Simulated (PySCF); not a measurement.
C5H7ClN2Si

| atom | x (Å) | y (Å) | z (Å) |
| --- | --- | --- | --- |
| C | 1.7529 | -1.3480 | -0.6702 |
| N | 1.6420 | -0.1318 | -0.9482 |
| C | 1.3351 | 0.8173 | 0.0708 |
| Si | -0.3991 | 1.5494 | -0.2848 |
| Cl | -0.8637 | 2.8383 | 1.2023 |
| C | -1.7299 | 0.1989 | -0.3455 |
| C | -1.8808 | -0.8096 | 0.5168 |
| C | -1.0370 | -1.0312 | 1.6225 |
| N | -0.3630 | -1.2445 | 2.5259 |
| H | 1.6490 | -1.7637 | 0.3378 |
| H | 1.9697 | -2.0391 | -1.4713 |
| H | 2.0669 | 1.6252 | -0.0073 |
| H | 1.3945 | 0.3932 | 1.0850 |
| H | -0.4216 | 2.2355 | -1.5732 |
| H | -2.4443 | 0.2580 | -1.1571 |
| H | -2.6785 | -1.5390 | 0.4204 |

Geometry: GFN2-xTB.

Level of theory: PBE0/pcSseg-1, SCF density, gas phase, non-relativistic in PySCF 2.14.0.

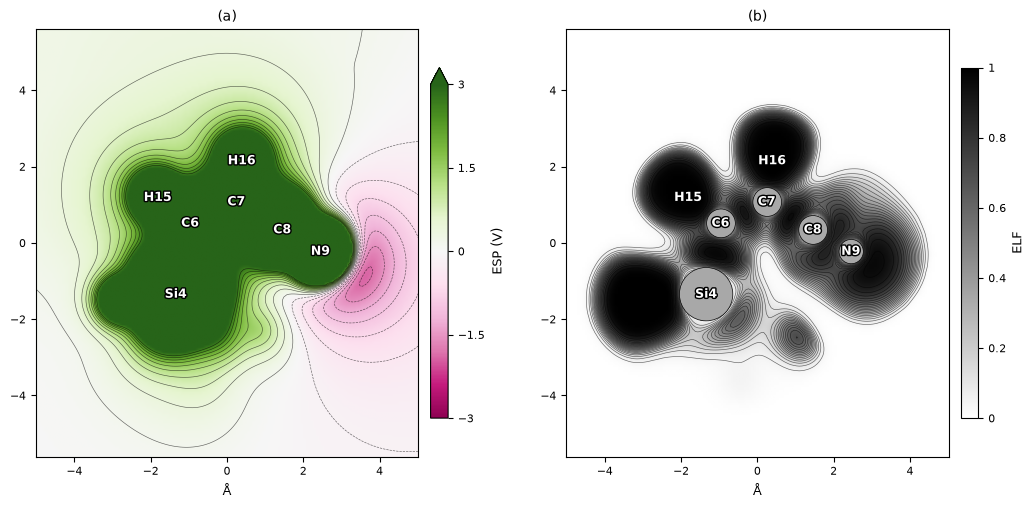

Figure 1. (a) electrostatic potential; (b) electron localisation function on the plane of atoms C6, C7 and C8. Grey discs cover the atomic cores in the ELF map.

**Read the bonding off the picture.**

- Atoms in the plane: Si, C, N and H.
- C–N (1.15 Å): the ELF peaks at about 0.85 between the atoms; a multiple bond.
- C–C (1.34 Å): the ELF peaks at about 0.90 between the atoms: a multiple bond.
- C–Si (1.90 Å): the ELF peaks at about 1 between the atoms; a covalent bond.
- C–H (1.08 Å): the ELF climbs to about 1 towards the hydrogen, as it does in any bond to H (an ordinary covalent bond to hydrogen).
- C–C (1.41 Å): the ELF peaks at about 0.95 between the atoms; a covalent bond.
- The ELF also peaks beside N9, away from the bonds: lone-pair regions.
- In this plane, outside the dense part of the molecule, the potential is most negative (−1.9 V) near N9.

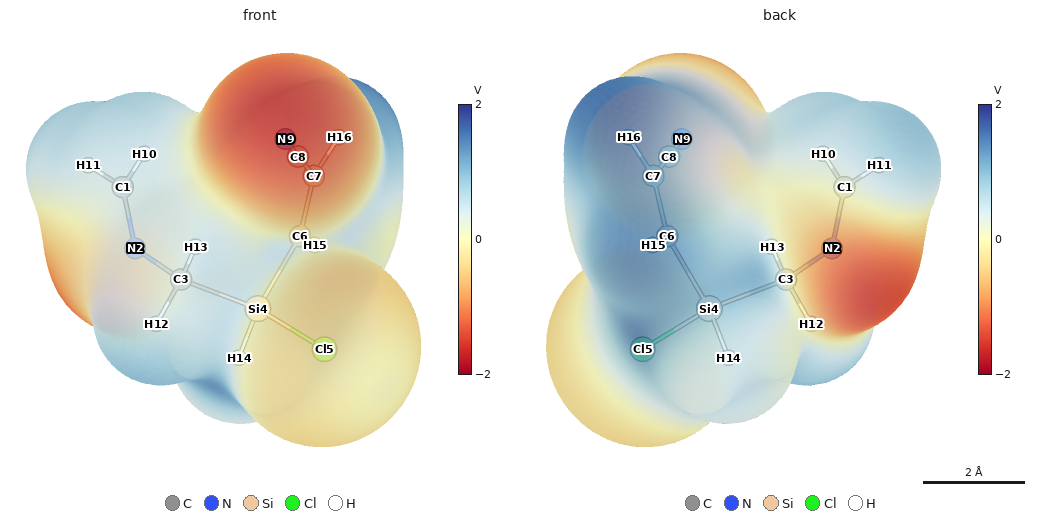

Figure 2. The molecular electrostatic potential painted on the density surface at 0.002 e/bohr³, seen from the front and from behind; the colour scale runs from red (negative) to blue (positive).

**Describe the electrostatic potential map.**

The most negative region (about −1.6 V) lies over N2 and N9, the most positive (about +1.6 V) over H16.

**What dipole moment does the calculation give?**

Its dipole moment is 2.97 D.

Timing: the PBE0/pcSseg-1 NMR shielding run behind this (16 atoms in its input) took 81 s (wall time) on one thread of Arm Neoverse N1, with a peak memory of 0.81 GiB. The host was shared with other jobs.
